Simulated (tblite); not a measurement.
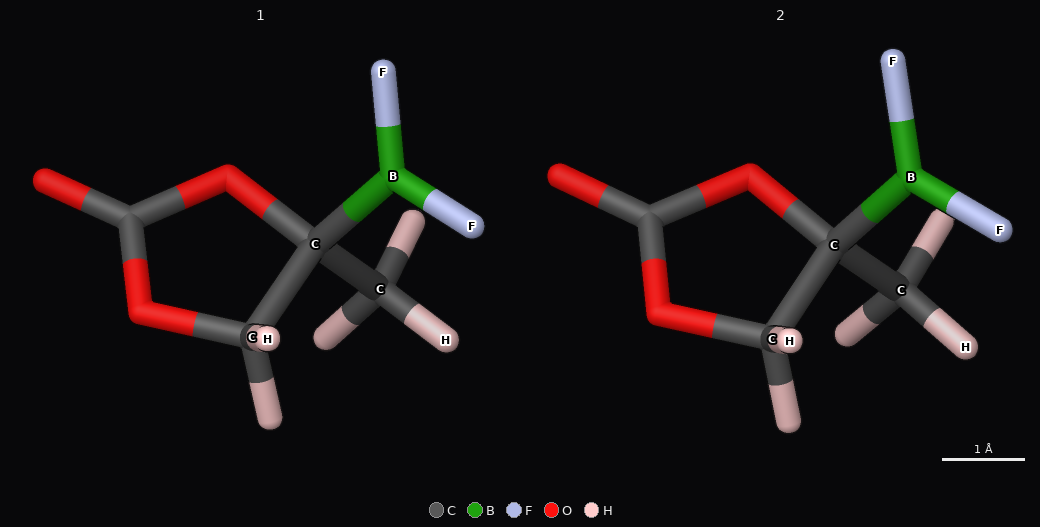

Two geometries of C$_{4}$H$_{5}$BF$_{2}$O$_{3}$, drawn at one scale. One is the start of a relaxation, the other its converged end. The picture is a stick view, seen from a free direction.

Computed with GFN2-xTB geometry optimisation, gas phase (tblite). 

Which of the two is the end point?

Answer. Structure 1 is the relaxed one. Over 50 geometry steps the energy falls by 100.1 kJ/mol. An F atom moves most after the best rigid fit: 0.19 Å. Largest moves by element: F 0.19 Å, H 0.11 Å, O 0.10 Å, B 0.04 Å, C 0.03 Å. Among the contacts that change: B–F 1.449 → 1.303 Å, C–O 1.251 → 1.184 Å, C–O 1.384 → 1.340 Å, C–H 1.129 → 1.087 Å. Among the angles between lasting bonds that change: C–B–F 120.6° → 124.5°, F–B–F 118.7° → 115.5°, C–C–O 104.8° → 102.2°.

The GFN2-xTB geometry optimisation behind this (15 atoms in its input) took 0.29 s (wall time) on one thread of Arm Neoverse V1, with a peak memory of 0.18 GiB. The host was shared with other jobs.
